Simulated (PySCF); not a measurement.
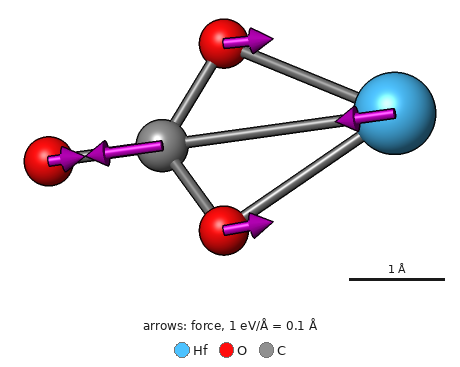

Starting geometry of HfCO₃ (charge +2) with the computed forces as purple arrows. The picture is a ball-and-stick view, seen at a tilt.

Method: RKS PBE0, Hf def2-SVP with ECP60, O def2-SVP, C def2-SVP; non-relativistic Hamiltonian with scalar-relativistic core potentials; density fitting (PySCF). (symmetry kept (C2v))

What follows when this structure is relaxed?

It isn't relaxed: the largest force vector, on the C atom, is 8.59 eV/Å. The atoms end up moving mostly along the starting forces (cosine between the two patterns 0.88). The Hf atom moves most after the best rigid fit: 0.22 Å. By element the largest moves are Hf 0.22 Å, O 0.15 Å, C 0.09 Å. Among the contacts that change: Hf–O 2.180 → 1.864 Å, C–O 1.293 → 1.430 Å, C–Hf 2.562 → 2.434 Å, C–O 1.250 → 1.148 Å. Bond angles that change, for instance: O–C–O 116.6° → 99.6°, O–Hf–O 60.6° → 71.7°, O–C–O 121.7° → 130.2°. The energy falls by 59.0 kcal/mol in 7 geometry steps. Largest force component: 8.6 eV/Å at the start, 0.021 eV/Å at the end. Cost: 12 s on 2 threads of Intel(R) Xeon(R) 6975P-C (Granite Rapids), with other jobs on the host, peak memory 0.58 GiB.
